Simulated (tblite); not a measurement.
**Al20Sb31N4H44 (charge −1): geometry relaxation**

System: Al20Sb31N4H44, charge −1.
Method: GFN1-xTB geometry optimisation, core atoms held, gas phase (tblite 0.8.0).

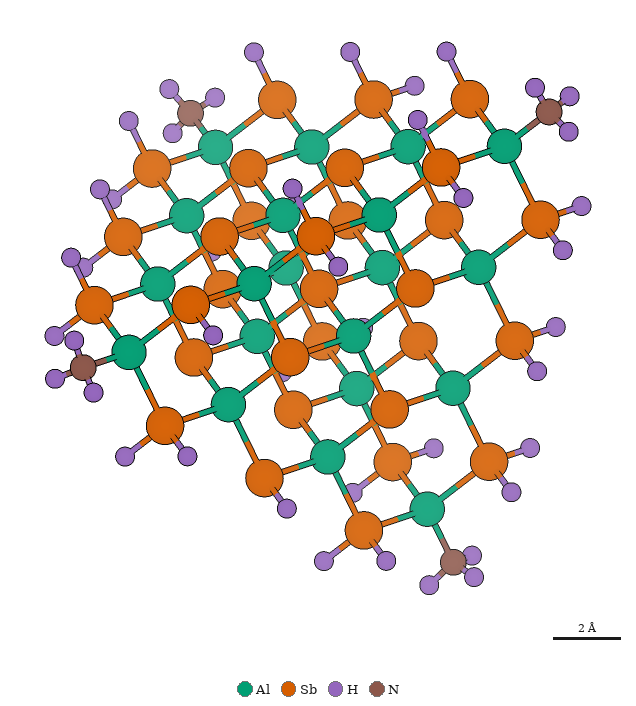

The starting structure (ball-and-stick view, seen at a tilt). Sticks mark near contacts. Bond lengths as drawn: Al–N 1.92 Å, Al–Sb 2.66 Å, H–N 1.04 Å and H–Sb 1.72 Å.

### Input
```
{"job": {"kind": "relax", "xc": "GFN1-xTB", "basis": "xTB"}, "charge": -1, "multiplicity": 1}
Al    -1.585100    -1.492100     4.633000
Al    -4.653100    -4.560100     4.633000
Al    -1.585100    -1.492100    -1.503000
Al    -1.585100    -4.560100     1.565000
Al    -4.653100    -1.492100     1.565000
Al    -1.585100     1.575900    -4.571000
Al    -4.653100     4.643900    -4.571000
Al    -1.585100     4.643900    -1.503000
Al    -1.585100     1.575900     1.565000
Al    -4.653100     1.575900    -1.503000
Al     4.550900    -4.560100    -4.571000
Al     1.482900    -1.492100    -4.571000
Al     4.550900    -1.492100    -1.503000
Al     1.482900    -4.560100    -1.503000
Al     1.482900    -1.492100     1.565000
Al     4.550900     4.643900     4.633000
Al     1.482900     1.575900     4.633000
Al     4.550900     1.575900     1.565000
Al     1.482900     1.575900    -1.503000
Al     1.482900     4.643900     1.565000
Sb    -3.119100    -3.026100     6.167000
Sb    -0.051100     0.041900     6.167000
Sb    -3.119100     0.041900     3.099000
Sb    -0.051100    -3.026100     3.099000
Sb    -3.119100    -6.094100     3.099000
Sb    -6.187100    -3.026100     3.099000
Sb    -3.119100     0.041900    -3.037000
Sb    -0.051100    -3.026100    -3.037000
Sb    -3.119100    -3.026100     0.031000
Sb    -0.051100     0.041900     0.031000
Sb    -0.051100    -6.094100     0.031000
Sb    -6.187100     0.041900     0.031000
Sb    -0.051100     0.041900    -6.105000
Sb    -0.051100     3.109900    -3.037000
Sb    -3.119100     3.109900    -6.105000
Sb    -3.119100     6.177900    -3.037000
Sb    -6.187100     3.109900    -3.037000
Sb    -3.119100     3.109900     0.031000
Sb    -0.051100     6.177900     0.031000
Sb    -0.051100     3.109900     3.099000
Sb     6.084900    -3.026100    -3.037000
Sb     3.016900    -3.026100    -6.105000
Sb     3.016900    -6.094100    -3.037000
Sb     3.016900     0.041900    -3.037000
Sb     3.016900    -3.026100     0.031000
Sb     6.084900     0.041900     0.031000
Sb     3.016900     0.041900     3.099000
Sb     3.016900     3.109900     6.167000
Sb     3.016900     6.177900     3.099000
Sb     6.084900     3.109900     3.099000
Sb     3.016900     3.109900     0.031000
H     -1.044100     7.171000     1.024000
H      0.942000     7.171000    -0.962100
H      0.942000    -7.087100     1.024000
H     -1.044100    -7.087100    -0.962100
H      2.023900     4.103000     7.160000
H      4.010000     2.116900     7.160000
H      0.942000     1.035000    -7.098100
H     -1.044100    -0.951100    -7.098100
H      2.023900    -4.019100    -7.098100
H      4.010000    -2.033000    -7.098100
H      2.023900    -7.087100    -4.030100
H      4.010000    -7.087100    -2.044000
H      7.078000    -4.019100    -2.044000
H      7.078000    -2.033000    -4.030100
H     -2.126000     7.171000    -4.030100
H     -4.112100     7.171000    -2.044000
H     -4.112100     2.116900    -7.098100
H     -2.126000     4.103000    -7.098100
H     -4.112100    -7.087100     2.105900
H     -2.126000    -7.087100     4.092000
H     -1.044100     1.035000     7.160000
H      0.942000    -0.951100     7.160000
H      7.078000     4.103000     2.105900
H      7.078000     2.116900     4.092000
H     -2.126000    -4.019100     7.160000
H     -4.112100    -2.033000     7.160000
H     -7.180100    -0.951100    -0.962100
H     -7.180100     1.035000     1.024000
H     -7.180100     4.103000    -2.044000
H      4.010000     7.171000     2.105900
H     -7.180100    -2.033000     4.092000
H      7.078000     1.035000    -0.962100
N     -5.761600     5.752400    -5.679500
H     -6.536100     5.205800    -6.100100
H     -6.182100     6.527000    -5.132900
H     -5.214900     6.173000    -6.454100
N      5.659500     5.752400     5.741500
H      6.080000     5.205800     6.516100
H      6.434000     6.173000     5.194900
H      5.112800     6.527000     6.162100
N      5.659500    -5.668600    -5.679500
H      5.112800    -6.443200    -6.100100
H      6.080000    -5.121900    -6.454100
H      6.434000    -6.089100    -5.132900
N     -5.761600    -5.668600     5.741500
H     -6.536100    -6.089100     5.194900
H     -5.214900    -6.443200     6.162100
H     -6.182100    -5.121900     6.516100
```

The first line tells a small driver script what to run in tblite; the rest is the geometry in Å.

Hardware: 1 CPU thread, shared host.

Run as:
```bash
OMP_NUM_THREADS=1 python <driver script> task.json out
```

### Log
```
step      E/eV     max force
  0   -3847.08172    2.770
  1   -3847.65111    1.078
  2   -3848.08797    0.867
  3   -3848.76502    1.393
  4   -3849.98301    1.626
  5   -3850.45088    1.432
  6   -3850.71380    1.243
  7   -3851.36131    1.239
  8   -3851.53546    1.159
  9   -3851.77929    0.687
 10   -3851.81454    0.333
 11   -3851.84671    0.322
 12   -3851.87519    0.499
 13   -3851.93142    0.592
 14   -3851.96681    0.602
 15   -3852.02295    1.007
 16   -3852.10453    1.225
 17   -3852.20462    1.149
 18   -3852.28519    0.713
 19   -3852.32843    0.356
 20   -3852.34247    0.281
 21   -3852.35152    0.380
 22   -3852.36624    0.353
 23   -3852.37748    0.228
 24   -3852.38588    0.182
 25   -3852.39560    0.207
 26   -3852.41404    0.368
 27   -3852.44658    0.591
 28   -3852.48748    0.657
 29   -3852.51712    0.419
 30   -3852.53239    0.151
 31   -3852.53967    0.218
 32   -3852.54875    0.267
 33   -3852.55949    0.231
 34   -3852.56634    0.147
 35   -3852.57043    0.129
 36   -3852.57486    0.138
 37   -3852.58098    0.194
 38   -3852.58554    0.132
 39   -3852.58721    0.041
 40   -3852.58772    0.036
 41   -3852.58824    0.049
 42   -3852.58922    0.073
 43   -3852.59060    0.070
 44   -3852.59203    0.099
 45   -3852.59327    0.121
 46   -3852.59452    0.120
 47   -3852.59619    0.101
 48   -3852.59827    0.074
 49   -3852.59991    0.046
 50   -3852.60051    0.023
 51   -3852.60068    0.021
 52   -3852.60085    0.022
 53   -3852.60115    0.020
```

### Results in brief

```json
{"quantity": "outcome", "value": "converged"}
{"quantity": "total energy", "value": "−3852.6012 eV"}
{"quantity": "HOMO", "value": "−5.83 eV"}
{"quantity": "LUMO", "value": "−5.75 eV"}
{"quantity": "point group", "value": "C1"}
{"quantity": "wall time", "value": "2.2 min"}
{"quantity": "peak memory", "value": "0.18 GiB"}
```

Hardware: one thread of Arm Neoverse N1. The machine was shared with other jobs.
